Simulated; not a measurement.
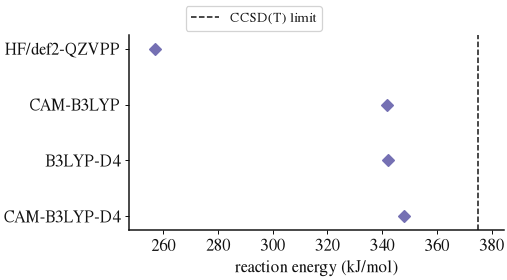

Electronic reaction energy of CH₄FGaOS (C[O][Ga]([F])[SH]) → CH₃FGaO (C[O][Ga][F]) [doublet] + HS ([SH]) [doublet] (SMILES in brackets) at several levels (functionals in def2-TZVPP unless a basis is named), isolated molecules at PBE0-D4 triple-zeta geometries, minima by their frequencies, no zero-point or thermal terms. The line is frozen-core CCSD(T) at the basis limit (MP2 extrapolated from triple and quadruple zeta, plus CCSD(T) less MP2 in a smaller set). No dispersion term is added to CAM-B3LYP. The limit lies 16.0 kJ/mol from CCSD(T)/def2-TZVPP, so the line itself is uncertain by a part of that.

Question: Which level comes closest to the line (CCSD(T) limit), and which misses most?

Answer: Closest CAM-B3LYP-D4 (348.0 kJ/mol), against 375.1 kJ/mol; farthest HF/def2-QZVPP (256.8 kJ/mol).

Question: Give the values.

Answer:
```tsv
level	kJ/mol	less CCSD(T) limit
HF/def2-QZVPP	256.8	−118.3
CAM-B3LYP	341.7	−33.3
B3LYP-D4	342.0	−33.1
CAM-B3LYP-D4	348.0	−27.1
CCSD(T) limit	375.1	0.0
```

Caveats: no scalar relativity up to krypton; outer-core shells are correlated without core-valence functions, which makes the correlated values less sure; one conformer of each flexible molecule.
